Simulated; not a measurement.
# KBr: crystal structure

KBr, hexagonal, space group P6₃/mmc (No. 194), with a = 5.423 Å and c = 6.324 Å. This is the relaxed structure, by LDA.

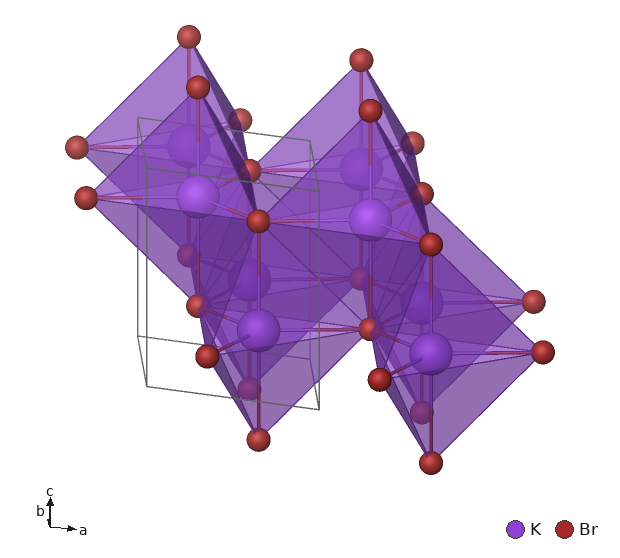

The K atoms sit inside the shaded polyhedra. The frame is the conventional cell. Atoms beyond the cell are drawn where they complete the neighbours of those inside.

Around each K lie five Br, at the corners of a trigonal bipyramid, 3.13–3.16 Å away. The KBr₅ trigonal bipyramids share edges and corners with one another. Each Br is bound to five K. The bonds link all atoms into one three-dimensional net.

With 2 formula units in a cell of 161.1 Å³ the density is 2.45 g/cm³. This arrangement was built for the calculation; it isn't taken from a measured crystal.

Measured cost: 1.5 s on 4 threads of Intel Xeon Platinum 8488C (Sapphire Rapids), shared host (cell relaxation, LDA, KBr, 4 atoms, k-mesh 6×6×4, cutoff 420 eV).
